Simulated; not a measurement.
Geometry relaxation, with input and output: Ir16B (part 2 of 2)

The same run, continued: Ir16B (slab, 17 atoms in the cell); DFT PBEsol, scalar-relativistic, plane waves, PAW, PAW set soft_1, no spin polarisation; cutoff 420 eV, 2×3×1 k-mesh, Fermi–Dirac smearing of 0.1 eV. The input holds or restrains some coordinates. It belongs to a series of runs on one base structure; here: start relaxed.

Geometry of the input (Å; fractional positions):
```
7.6800  0.0000  0.0000
0.0000  5.4306  0.0000
0.0000  0.0000  15.0729
Ir 0.2500  0.2500  0.0663
Ir 0.7500  0.2500  0.0663
Ir 0.2500  0.7500  0.0663
Ir 0.7500  0.7500  0.0663
Ir 0.0000  0.0000  0.1564
Ir 0.5000  0.0000  0.1564
Ir 0.0000  0.5000  0.1564
Ir 0.5000  0.5000  0.1564
Ir 0.2500  0.2500  0.2465
Ir 0.7500  0.2500  0.2465
Ir 0.2500  0.7500  0.2465
Ir 0.7500  0.7500  0.2465
Ir 0.0000  0.0000  0.3366
Ir 0.5000  0.0000  0.3366
Ir 0.0000  0.5000  0.3366
Ir 0.5000  0.5000  0.3366
B  0.8216  0.3139  0.4394
```

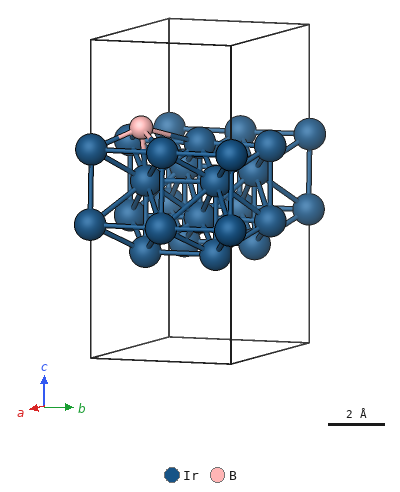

Fig. 1: The geometry at step 8 of the log (ball-and-stick view of the cell of the calculation, with the vacuum cut short, seen slightly off an axis).

### Output, continued
```
--- Relaxed structure (14 steps of the walk, 13 accepted, 0 SCFs on fresh bases) ---
  F+E_penalty+E_count = -188942.21809363 eV   max|allowed force component| = 7.598e-2 eV/Å
  atoms:
    - { symbol: Ir, position: [0.24999999999999994, 0.24999999999999994, 0.06634409999999999] }
    - { symbol: Ir, position: [0.7499999999999999, 0.24999999999999994, 0.06634409999999999] }
    - { symbol: Ir, position: [0.24999999999999994, 0.7499999999999999, 0.06634409999999999] }
    - { symbol: Ir, position: [0.7499999999999999, 0.7499999999999999, 0.06634409999999999] }
    - { symbol: Ir, position: [0.01096269800770697, 0.0006249537302750962, 0.14491164099412138] }
    - { symbol: Ir, position: [0.4901234616855049, 0.00023065611814718698, 0.14348591864020502] }
    - { symbol: Ir, position: [0.01045859646404522, 0.49959470196884653, 0.14406159591518616] }
    - { symbol: Ir, position: [0.4893104688652039, 0.4993821327894714, 0.1446056477157372] }
    - { symbol: Ir, position: [0.2495256831928072, 0.2501380806404888, 0.2766401775592049] }
    - { symbol: Ir, position: [0.7496455101292531, 0.24983439441948144, 0.22944078398513387] }
    - { symbol: Ir, position: [0.2495594979881934, 0.7504553521879621, 0.2473727823666954] }
    - { symbol: Ir, position: [0.7495433323446388, 0.7501289703572944, 0.2343520542897633] }
    - { symbol: Ir, position: [-0.024812973118770808, 0.005147100379180732, 0.3252455194451884] }
    - { symbol: Ir, position: [0.5235660412077361, 0.004529782824541123, 0.3245740525923078] }
    - { symbol: Ir, position: [-0.024120309421220038, 0.4960257824245621, 0.32515079359923116] }
    - { symbol: Ir, position: [0.5240275867288552, 0.4947547123566659, 0.32512886137342434] }
    - { symbol: B, position: [0.7505097036884076, 0.25179733794667003, 0.36755324999140304] }
```

### Trajectory as extended XYZ (Å, eV, eV/Å), 14 frames, from step=1 to step=14
```
17
Lattice="7.6800 0.0000 0.0000 0.0000 5.4306 0.0000 0.0000 0.0000 15.0729" Properties=species:S:1:pos:R:3:forces:R:3 step=1 energy=-188938.87945
Ir    1.9200    1.3576    1.0000   -0.0382  -0.0078   1.7131
Ir    5.7600    1.3576    1.0000   -0.0670  -0.0196   1.5566
Ir    1.9200    4.0729    1.0000    0.0221  -0.0131   1.6434
Ir    5.7600    4.0729    1.0000    0.0444  -0.0461   1.6156
Ir    0.0000    0.0000    2.3576    0.0367  -0.0408  -0.4659
Ir    3.8400    0.0000    2.3576    0.0700   0.0190  -0.4223
Ir    0.0000    2.7153    2.3576    0.0507   0.0738  -0.6212
Ir    3.8400    2.7153    2.3576    0.0323   0.0377  -0.3644
Ir    1.9200    1.3576    3.7153   -0.0154  -0.0003   0.3110
Ir    5.7600    1.3576    3.7153   -0.0527   0.0256   0.6235
Ir    1.9200    4.0729    3.7153    0.2363   0.1664  -0.0054
Ir    5.7600    4.0729    3.7153    0.0082   0.0487   0.2059
Ir    0.0000    0.0000    5.0729   -0.6917   0.4194  -0.5650
Ir    3.8400    0.0000    5.0729    0.1450   0.1445  -1.3813
Ir    0.0000    2.7153    5.0729   -1.4975  -0.7514   0.6608
Ir    3.8400    2.7153    5.0729    0.4550  -0.2631  -1.1269
B     6.3098    1.7049    6.6229    1.2621   0.2071  -3.3802
17
Lattice="7.6800 0.0000 0.0000 0.0000 5.4306 0.0000 0.0000 0.0000 15.0729" Properties=species:S:1:pos:R:3:forces:R:3 step=2 energy=-188939.88299
Ir    1.9200    1.3576    1.0000   -0.0283   0.0089   1.6046
Ir    5.7600    1.3576    1.0000   -0.0877  -0.0116   1.4392
Ir    1.9200    4.0729    1.0000    0.0239  -0.0241   1.5216
Ir    5.7600    4.0729    1.0000    0.0644  -0.0541   1.4873
Ir    0.0009   -0.0004    2.3321    0.1091  -0.0685  -0.4566
Ir    3.8434    0.0023    2.3303   -0.0250   0.0286  -0.5834
Ir    0.0015    2.7183    2.3279    0.1066   0.1124  -0.5574
Ir    3.8418    2.7168    2.3344   -0.0725   0.0445  -0.5237
Ir    1.9146    1.3604    3.7234   -0.0655   0.0203   0.1850
Ir    5.7582    1.3592    3.7300   -0.0187   0.0269   0.3150
Ir    1.9249    4.0790    3.7106    0.1242   0.1205  -0.0849
Ir    5.7613    4.0753    3.7139    0.0310   0.0190  -0.0914
Ir   -0.0347    0.0141    5.0363   -0.5024   0.2535  -0.2108
Ir    3.8480    0.0049    4.9951   -0.0091   0.0338  -0.7241
Ir   -0.0491    2.7023    5.0670   -0.9899  -0.3451   0.4439
Ir    3.8640    2.7043    5.0086    0.1773  -0.1340  -0.6557
B     6.3551    1.6957    6.4338    1.1624  -0.0310  -3.1076
17
Lattice="7.6800 0.0000 0.0000 0.0000 5.4306 0.0000 0.0000 0.0000 15.0729" Properties=species:S:1:pos:R:3:forces:R:3 step=3 energy=-188940.58170
Ir    1.9200    1.3576    1.0000   -0.0242   0.0146   1.4689
Ir    5.7600    1.3576    1.0000   -0.0989  -0.0031   1.3633
Ir    1.9200    4.0729    1.0000   -0.0042  -0.0125   1.3717
Ir    5.7600    4.0729    1.0000    0.0865  -0.0440   1.3593
Ir    0.0071   -0.0028    2.3074    0.0868  -0.0923  -0.3404
Ir    3.8407    0.0049    2.2967   -0.0077   0.0425  -0.5106
Ir    0.0077    2.7239    2.2976    0.0720   0.1271  -0.4395
Ir    3.8363    2.7191    2.3031   -0.0684   0.0237  -0.4598
Ir    1.9084    1.3626    3.7313   -0.0631   0.0115   0.1378
Ir    5.7550    1.3606    3.7405   -0.0728  -0.0172   0.0991
Ir    1.9288    4.0856    3.7040    0.1088   0.1081  -0.1051
Ir    5.7607    4.0767    3.7031   -0.0082   0.0447  -0.2723
Ir   -0.0607    0.0247    5.0264   -0.3636   0.0893  -0.1538
Ir    3.8449    0.0053    4.9601   -0.0805  -0.0461  -0.5308
Ir   -0.0848    2.6993    5.0697    0.0561   0.6065  -0.4676
Ir    3.8692    2.6986    4.9746   -0.0178  -0.0079  -0.5479
B     6.4191    1.6778    6.2477    0.3988  -0.8448  -1.9704
17
Lattice="7.6800 0.0000 0.0000 0.0000 5.4306 0.0000 0.0000 0.0000 15.0729" Properties=species:S:1:pos:R:3:forces:R:3 step=4 energy=-188941.16487
Ir    1.9200    1.3576    1.0000   -0.0438   0.0301   1.2399
Ir    5.7600    1.3576    1.0000   -0.0856   0.0338   1.1314
Ir    1.9200    4.0729    1.0000   -0.0345   0.0288   1.1151
Ir    5.7600    4.0729    1.0000    0.1179  -0.0104   1.0507
Ir    0.0134   -0.0067    2.2798    0.0208  -0.0731  -0.2851
Ir    3.8389    0.0095    2.2540    0.0165   0.0490  -0.4174
Ir    0.0135    2.7324    2.2592    0.0368   0.1007  -0.3629
Ir    3.8301    2.7210    2.2631   -0.0003  -0.0191  -0.3884
Ir    1.9029    1.3650    3.7318   -0.0552   0.0396   0.1044
Ir    5.7501    1.3637    3.7352   -0.0401   0.0342   0.1880
Ir    1.9368    4.0965    3.6855    0.0976   0.0035  -0.0762
Ir    5.7563    4.0826    3.6708   -0.0431   0.0729  -0.2373
Ir   -0.0821    0.0345    5.0047   -0.2090   0.0651  -0.0802
Ir    3.8376    0.0026    4.9186   -0.0606  -0.0433  -0.3907
Ir   -0.0769    2.7417    5.0183    0.3216   0.6983  -0.7287
Ir    3.8629    2.7008    4.9284   -0.1173   0.0680  -0.3851
B     6.4527    1.5925    6.0743    0.0774  -1.0782  -1.4772
17
Lattice="7.6800 0.0000 0.0000 0.0000 5.4306 0.0000 0.0000 0.0000 15.0729" Properties=species:S:1:pos:R:3:forces:R:3 step=5 energy=-188941.61438
Ir    1.9200    1.3576    1.0000   -0.0682   0.0454   1.0327
Ir    5.7600    1.3576    1.0000   -0.0443   0.0667   0.8950
Ir    1.9200    4.0729    1.0000   -0.0381   0.0719   0.9083
Ir    5.7600    4.0729    1.0000    0.1370   0.0149   0.7480
Ir    0.0150   -0.0112    2.2542   -0.0052  -0.0170  -0.2393
Ir    3.8401    0.0142    2.2153    0.0033   0.0462  -0.3574
Ir    0.0163    2.7403    2.2218    0.0071   0.0302  -0.3433
Ir    3.8305    2.7191    2.2267    0.0567  -0.0482  -0.2941
Ir    1.8982    1.3671    3.7344   -0.0420   0.0598   0.0266
Ir    5.7466    1.3701    3.7469   -0.0736   0.0887   0.1705
Ir    1.9467    4.0991    3.6703    0.0728  -0.0619  -0.0785
Ir    5.7500    4.0919    3.6448   -0.0777   0.0429  -0.1457
Ir   -0.0923    0.0388    4.9895    0.2717  -0.2801  -0.3651
Ir    3.8306    0.0010    4.8832   -0.0379  -0.0109  -0.2981
Ir   -0.0566    2.7879    4.9516    0.1457   0.2484  -0.4252
Ir    3.8488    2.7092    4.8934   -0.1518   0.1073  -0.2450
B     6.4654    1.4870    5.9120   -0.1565  -0.4048  -0.9894
17
Lattice="7.6800 0.0000 0.0000 0.0000 5.4306 0.0000 0.0000 0.0000 15.0729" Properties=species:S:1:pos:R:3:forces:R:3 step=6 energy=-188941.91666
Ir    1.9200    1.3576    1.0000   -0.1111   0.0481   0.6042
Ir    5.7600    1.3576    1.0000    0.0559   0.0644   0.4457
Ir    1.9200    4.0729    1.0000   -0.0019   0.0665   0.4554
Ir    5.7600    4.0729    1.0000    0.1334   0.0393   0.2303
Ir    0.0135   -0.0151    2.2042   -0.0232   0.0479  -0.2145
Ir    3.8405    0.0176    2.1546    0.0284   0.0205  -0.2630
Ir    0.0145    2.7426    2.1598   -0.0487  -0.0585  -0.2794
Ir    3.8388    2.7121    2.1759    0.0688  -0.0351  -0.1572
Ir    1.8979    1.3711    3.7098   -0.0418   0.0213  -0.0067
Ir    5.7349    1.3756    3.7451   -0.1241   0.0187  -0.0661
Ir    1.9596    4.0883    3.6322    0.0438  -0.0019   0.0132
Ir    5.7372    4.0961    3.6107   -0.0732  -0.0422   0.1542
Ir   -0.0492    0.0014    4.9063    0.2388  -0.1228  -0.2808
Ir    3.8183    0.0031    4.8291   -0.0032   0.0129  -0.1104
Ir   -0.0372    2.7986    4.8653    0.0580  -0.1494  -0.0587
Ir    3.8204    2.7265    4.8518    0.0023   0.0316  -0.1722
B     6.4398    1.4089    5.7353   -0.2034   0.0379  -0.2947
17
Lattice="7.6800 0.0000 0.0000 0.0000 5.4306 0.0000 0.0000 0.0000 15.0729" Properties=species:S:1:pos:R:3:forces:R:3 step=7 energy=-188942.01973
Ir    1.9200    1.3576    1.0000   -0.0772   0.0028   0.4347
Ir    5.7600    1.3576    1.0000    0.1432   0.0273  -0.2641
Ir    1.9200    4.0729    1.0000   -0.0511   0.0225   0.0555
Ir    5.7600    4.0729    1.0000    0.0751   0.0098   0.1190
Ir    0.0142   -0.0119    2.1390   -0.0707  -0.0364  -0.0948
Ir    3.8417    0.0060    2.1005   -0.1527   0.0258  -0.1442
Ir    0.0153    2.7356    2.1020   -0.0855  -0.0743  -0.0579
Ir    3.8422    2.7107    2.1263   -0.1873  -0.0496  -0.1374
Ir    1.8534    1.3564    3.7073    0.0710   0.0148   0.1514
Ir    5.6622    1.3522    3.6535    0.1410   0.0250  -0.0583
Ir    1.9239    4.0693    3.6229    0.1678   0.0109   0.0704
Ir    5.6965    4.0705    3.6327    0.0642   0.0237   0.1550
Ir   -0.0808   -0.0236    4.8358    0.0300   0.0002  -0.0599
Ir    3.7864   -0.0088    4.7983    0.0030   0.0141  -0.0124
Ir   -0.0809    2.7456    4.8290    0.0277  -0.0376  -0.1236
Ir    3.7896    2.7120    4.8123    0.0111   0.0051  -0.0433
B     6.2928    1.3625    5.6079   -0.1096   0.0157   0.0109
17
Lattice="7.6800 0.0000 0.0000 0.0000 5.4306 0.0000 0.0000 0.0000 15.0729" Properties=species:S:1:pos:R:3:forces:R:3 step=8 energy=-188942.05110
Ir    1.9200    1.3576    1.0000   -0.1205  -0.0108   0.5231
Ir    5.7600    1.3576    1.0000    0.2027   0.0075  -1.0090
Ir    1.9200    4.0729    1.0000   -0.1573  -0.0025   0.0255
Ir    5.7600    4.0729    1.0000    0.0631  -0.0068   0.2350
Ir    0.0197   -0.0157    2.1227    0.0824   0.0246   0.0119
Ir    3.8296    0.0055    2.0762   -0.1168  -0.0118   0.0092
Ir    0.0177    2.7264    2.0899    0.0797  -0.0091   0.0380
Ir    3.8268    2.7089    2.1012   -0.1262   0.0111   0.0114
Ir    1.8655    1.3596    3.7657    0.0406  -0.0156   0.1663
Ir    5.6802    1.3574    3.5699   -0.0668  -0.0152   0.1418
Ir    1.9446    4.0729    3.6515    0.0828   0.0053   0.0261
Ir    5.7094    4.0748    3.6503    0.0136   0.0013  -0.0993
Ir   -0.0983   -0.0147    4.8339    0.0621   0.0779  -0.0843
Ir    3.8315    0.0036    4.8023    0.0003   0.0757  -0.0659
Ir   -0.0974    2.7351    4.8226    0.0832  -0.0686  -0.0654
Ir    3.8352    2.7088    4.8104    0.0133  -0.0693  -0.0459
B     6.1832    1.3644    5.5420   -0.1364   0.0064   0.1816
17
Lattice="7.6800 0.0000 0.0000 0.0000 5.4306 0.0000 0.0000 0.0000 15.0729" Properties=species:S:1:pos:R:3:forces:R:3 step=9 energy=-188942.06908
Ir    1.9200    1.3576    1.0000   -0.1632  -0.0136   0.4711
Ir    5.7600    1.3576    1.0000    0.2481   0.0029  -1.2308
Ir    1.9200    4.0729    1.0000   -0.2247  -0.0140  -0.0135
Ir    5.7600    4.0729    1.0000    0.0907  -0.0141   0.2741
Ir    0.0334   -0.0129    2.1192    0.0335   0.0111   0.0128
Ir    3.8147    0.0052    2.0676    0.0176  -0.0202   0.0621
Ir    0.0289    2.7222    2.0937    0.0425   0.0208   0.0392
Ir    3.8097    2.7074    2.0943    0.0173   0.0290   0.0544
Ir    1.8826    1.3587    3.8204   -0.0298  -0.0050   0.1207
Ir    5.6854    1.3567    3.5435    0.0253  -0.0039   0.1114
Ir    1.9654    4.0732    3.6717   -0.0996  -0.0124   0.0161
Ir    5.7231    4.0732    3.6354    0.0479  -0.0085  -0.2068
Ir   -0.1082   -0.0048    4.8228    0.0506   0.0548   0.0553
Ir    3.8652    0.0077    4.7984   -0.0061   0.0694   0.1099
Ir   -0.1047    2.7214    4.8188    0.0392  -0.0342   0.0129
Ir    3.8705    2.7038    4.8087   -0.0041  -0.0713   0.0907
B     6.1189    1.3633    5.5364   -0.0855   0.0092   0.0203
17
Lattice="7.6800 0.0000 0.0000 0.0000 5.4306 0.0000 0.0000 0.0000 15.0729" Properties=species:S:1:pos:R:3:forces:R:3 step=10 energy=-188942.10587
Ir    1.9200    1.3576    1.0000   -0.1978  -0.0124   0.3661
Ir    5.7600    1.3576    1.0000    0.2516  -0.0045  -1.6366
Ir    1.9200    4.0729    1.0000   -0.3038  -0.0340   0.1148
Ir    5.7600    4.0729    1.0000    0.0918  -0.0214   0.3392
Ir    0.0607   -0.0066    2.1234   -0.0263   0.0037   0.0868
Ir    3.7856    0.0040    2.0706    0.1604  -0.0372   0.2112
Ir    0.0517    2.7153    2.1101    0.0284   0.0404   0.0768
Ir    3.7767    2.7058    2.0983    0.1785   0.0530   0.1989
Ir    1.9076    1.3552    3.9719   -0.0580  -0.0005   0.0478
Ir    5.7007    1.3547    3.4898    0.0875  -0.0067   0.0181
Ir    1.9897    4.0713    3.7357   -0.3079  -0.0102  -0.1171
Ir    5.7520    4.0709    3.5941   -0.0310  -0.0159  -0.3615
Ir   -0.1423    0.0138    4.8357    0.0837  -0.0358   0.1324
Ir    3.9375    0.0152    4.8284    0.0642   0.0997   0.1719
Ir   -0.1371    2.6946    4.8330    0.0557   0.0757   0.1064
Ir    3.9461    2.6915    4.8348    0.0165  -0.1068   0.1767
B     5.9530    1.3596    5.5131   -0.0940   0.0127   0.0685
17
Lattice="7.6800 0.0000 0.0000 0.0000 5.4306 0.0000 0.0000 0.0000 15.0729" Properties=species:S:1:pos:R:3:forces:R:3 step=11 energy=-188942.14425
Ir    1.9200    1.3576    1.0000   -0.1437  -0.0045   0.2905
Ir    5.7600    1.3576    1.0000    0.1390  -0.0038  -1.8197
Ir    1.9200    4.0729    1.0000   -0.2136  -0.0395   0.3800
Ir    5.7600    4.0729    1.0000    0.0480  -0.0187   0.1782
Ir    0.0911    0.0019    2.1508   -0.0110  -0.0261   0.1353
Ir    3.7554    0.0032    2.1088    0.1964  -0.0842   0.2537
Ir    0.0807    2.7090    2.1499    0.0882   0.0644   0.0837
Ir    3.7421    2.7061    2.1369    0.2478   0.0955   0.2462
Ir    1.9365    1.3534    4.1565   -0.1380   0.0191   0.0442
Ir    5.7416    1.3548    3.4367    0.2047  -0.0095   0.0409
Ir    1.9991    4.0729    3.8009   -0.5654  -0.0201  -0.3068
Ir    5.7873    4.0691    3.5197   -0.2278  -0.0069   0.0062
Ir   -0.1849    0.0337    4.8787    0.1223  -0.1235   0.0660
Ir    4.0348    0.0292    4.8748   -0.0026  -0.1233   0.1550
Ir   -0.1779    2.6752    4.8785    0.0935   0.1545   0.0351
Ir    4.0440    2.6731    4.8833   -0.0737   0.1376   0.1289
B     5.7570    1.3628    5.5243    0.2353  -0.0110   0.0853
17
Lattice="7.6800 0.0000 0.0000 0.0000 5.4306 0.0000 0.0000 0.0000 15.0729" Properties=species:S:1:pos:R:3:forces:R:3 step=12 energy=-188942.20202
Ir    1.9200    1.3576    1.0000   -0.0732   0.0007   0.4561
Ir    5.7600    1.3576    1.0000    0.0811   0.0042  -1.6557
Ir    1.9200    4.0729    1.0000   -0.1060  -0.0170   0.3971
Ir    5.7600    4.0729    1.0000    0.0422  -0.0097   0.3489
Ir    0.0862    0.0022    2.1671   -0.0600  -0.0099   0.0898
Ir    3.7620    0.0005    2.1347    0.0909  -0.0039   0.1568
Ir    0.0802    2.7137    2.1598   -0.0298   0.0116   0.0750
Ir    3.7528    2.7107    2.1606    0.1023   0.0192   0.1346
Ir    1.9158    1.3564    4.1242    0.0237   0.0078   0.1535
Ir    5.7453    1.3561    3.4506    0.0719  -0.0050   0.1689
Ir    1.9408    4.0739    3.7543   -0.1229  -0.0071  -0.1531
Ir    5.7583    4.0708    3.5405   -0.0252  -0.0014  -0.1060
Ir   -0.1838    0.0264    4.8910    0.0013   0.0165   0.0229
Ir    4.0117    0.0271    4.8894    0.0194  -0.0282  -0.0196
Ir   -0.1784    2.6889    4.8899   -0.0154  -0.0029   0.0025
Ir    4.0192    2.6792    4.8978   -0.0055   0.0304  -0.0353
B     5.7769    1.3662    5.5376    0.0055  -0.0050  -0.0367
17
Lattice="7.6800 0.0000 0.0000 0.0000 5.4306 0.0000 0.0000 0.0000 15.0729" Properties=species:S:1:pos:R:3:forces:R:3 step=13 energy=-188942.16817 accepted=F
Ir    1.9200    1.3576    1.0000    0.0100  -0.0681   0.5223
Ir    5.7600    1.3576    1.0000   -0.0097  -0.1810  -1.5071
Ir    1.9200    4.0729    1.0000   -0.0158  -0.1009   0.4811
Ir    5.7600    4.0729    1.0000   -0.0246   0.0075   0.3887
Ir    0.1176    0.0018    2.2252   -0.2417  -0.1000  -0.0084
Ir    3.7211   -0.0014    2.2196    0.2757  -0.0821  -0.0133
Ir    0.0585    2.7097    2.1238    0.1298  -0.1090   0.0610
Ir    3.7766    2.7113    2.1361   -0.0962  -0.1315   0.0341
Ir    1.9153    1.2852    4.1767   -0.0008  -0.0796   0.1183
Ir    5.7542    1.2746    3.4538    0.0613   0.0359   0.0696
Ir    1.9168    3.9940    3.7450    0.0104   0.1725  -0.0807
Ir    5.7664    4.0041    3.5318   -0.0654   0.3835  -0.0261
Ir   -0.1987   -0.0416    4.9334   -0.0832   0.0305  -0.2021
Ir    4.0282   -0.0471    4.9250    0.1026   0.0444  -0.1754
Ir   -0.1826    2.6189    4.8865    0.0157   0.0624   0.1155
Ir    4.0215    2.6147    4.8779   -0.0642   0.0811   0.2107
B     5.7595    1.2902    5.5439   -0.0038   0.0345   0.0118
17
Lattice="7.6800 0.0000 0.0000 0.0000 5.4306 0.0000 0.0000 0.0000 15.0729" Properties=species:S:1:pos:R:3:forces:R:3 step=14 energy=-188942.21809
Ir    1.9200    1.3576    1.0000   -0.0075  -0.0020   0.5692
Ir    5.7600    1.3576    1.0000    0.0229   0.0103  -1.5714
Ir    1.9200    4.0729    1.0000   -0.0123  -0.0009   0.4897
Ir    5.7600    4.0729    1.0000    0.0228  -0.0085   0.3542
Ir    0.0842    0.0034    2.1842   -0.0060   0.0379  -0.0123
Ir    3.7641    0.0013    2.1628   -0.0315   0.0436   0.0083
Ir    0.0803    2.7131    2.1714   -0.0138  -0.0312   0.0027
Ir    3.7579    2.7119    2.1796   -0.0181  -0.0317  -0.0061
Ir    1.9164    1.3584    4.1698   -0.0012   0.0075   0.0430
Ir    5.7573    1.3567    3.4583    0.0202   0.0141  -0.0177
Ir    1.9166    4.0754    3.7286    0.0367  -0.0117  -0.0398
Ir    5.7565    4.0736    3.5324    0.0377  -0.0209  -0.0295
Ir   -0.1906    0.0280    4.9024    0.0167   0.0051   0.0446
Ir    4.0210    0.0246    4.8923   -0.0271  -0.0030   0.0760
Ir   -0.1852    2.6937    4.9010   -0.0169  -0.0107   0.0153
Ir    4.0245    2.6868    4.9006   -0.0058   0.0051   0.0314
B     5.7639    1.3674    5.5401   -0.0167  -0.0031   0.0426
```

Cost: the PBEsol relaxation behind this (17 atoms in its input) took 2.6 min on 4 threads of Arm Neoverse V2, with a peak memory of 1.7 GiB. Launch command: `dft run input.yaml --threads 4 --pin off --max-ram 10240MiB --backend cpu --events-out ev --progress --plain --runs-dir out`. The host was shared with other jobs. The program was a development build.
